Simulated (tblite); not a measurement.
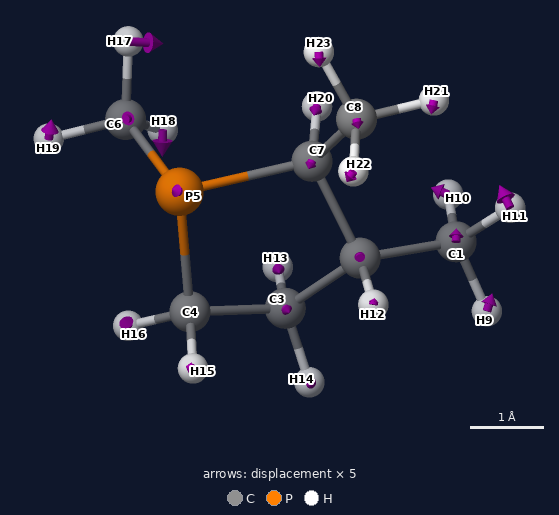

This is a relaxation of C7H15P. The starting structure is drawn; purple arrows show the displacements, magnified 5 times. The two geometries are superimposed by the best rigid fit.

A ball-and-stick model, seen at a tilt.

Computed with GFN2-xTB geometry optimisation, gas phase in tblite 0.8.0. 

### What did the optimiser do to the structure, and how much energy did it gain?

The atom that moves furthest after the best rigid fit is an H atom (0.11 Å). Largest moves by element: H 0.11 Å, C 0.04 Å, P 0.03 Å. Among the contacts that change: C–P 1.829 → 1.855 Å, C–C 1.549 → 1.528 Å, C–P 1.859 → 1.869 Å, C–H 1.107 → 1.097 Å. Bond angles that change, for instance: C–C–H 110.5° → 113.1°, C–C–H 112.7° → 110.5°, C–C–H 110.5° → 108.4°. Over 52 geometry steps the energy falls by 0.080 eV.

The GFN2-xTB geometry optimisation behind this (23 atoms in its input) needed 0.33 s of wall time on one thread of Arm Neoverse V2, with a peak memory of 0.18 GiB. The host was shared, so the time is rough.
